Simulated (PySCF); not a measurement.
## Electronic structure of C₅H₁₁N₃Si in real space

The calculation's input:

```
{"job": {"kind": "nmr", "xc": "PBE0", "basis": "pcSseg-1"}, "charge": 0, "multiplicity": 1}
C     -1.479939    -0.979979    -1.314473
Si    -0.688834     0.185747    -0.035709
C     -1.369073    -0.087054     1.719068
C     -0.727305     2.002334    -0.584232
N      1.031303    -0.264615     0.027777
C      1.720875    -1.344428    -0.388273
N      2.987150    -1.246887    -0.078878
C      3.052148    -0.054054     0.552821
N      1.903537     0.563230     0.638210
H     -0.989337    -0.902158    -2.280708
H     -1.434741    -2.019232    -1.002066
H     -2.526333    -0.731953    -1.459803
H     -2.409032     0.214698     1.794082
H     -0.801868     0.490443     2.443603
H     -1.306888    -1.132284     2.011020
H     -0.449550     2.109048    -1.629237
H     -1.716939     2.430430    -0.460339
H     -0.029926     2.592546     0.002516
H      1.266746    -2.163128    -0.905966
H      3.962858     0.347975     0.947553
```

Launched as:

```sh
OMP_NUM_THREADS=1 python probes_run.py task.json out
```

Geometry: GFN2-xTB.

The calculation used PBE0/pcSseg-1, SCF density, gas phase, non-relativistic in PySCF 2.14.0.

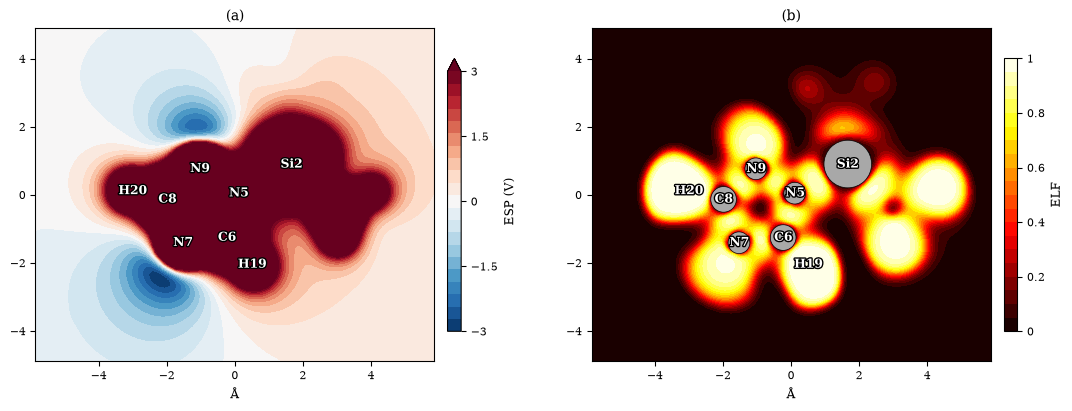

Figure 1. (a) electrostatic potential; (b) ELF on the plane of atoms N5, C6 and N7. Grey discs cover the atomic cores in the ELF map.

Read the bonding off the picture.

Answer. Atoms in the plane: Si, N, C and H.
C–N (1.31 Å): the ELF peaks at about 0.90 between the atoms, as expected for localised, covalent bonding.
N–N (1.35 Å): the ELF peaks at about 0.90 between the atoms (localised, covalent bonding).
Si–N (1.78 Å): the ELF peaks at about 0.95 between the atoms: a polar covalent bond.
C–H (1.07 Å): the ELF climbs to about 1 towards the hydrogen, as it does in any bond to H (a covalent bond by its length).
C–N (1.35 Å): the ELF peaks at about 0.90 between the atoms, as expected for a covalent bond.
The ELF also peaks beside N7 and N9, away from the bonds: lone-pair regions.
In this plane, outside the dense part of the molecule, the potential is most negative (−2.9 V) near N7.

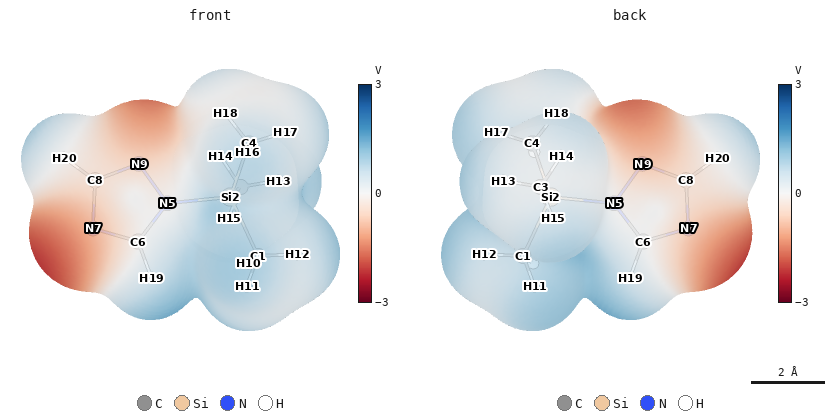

Figure 2. The molecular electrostatic potential painted on the density surface at 0.002 e/bohr³, seen from the front and from behind; red is negative and blue positive.

Which sites attract a positive test charge, and which a negative one?

Answer. A positive charge is drawn to the negative regions and a negative charge to the positive ones. The most negative region (about −2.0 V) lies over N7, the most positive (about +1.4 V) over Si2 and H19. N7 is a likely acceptor of a hydrogen bond.

Timing: the PBE0/pcSseg-1 NMR shielding run behind this (20 atoms in its input) took 2.4 min on one thread (processor not recorded).
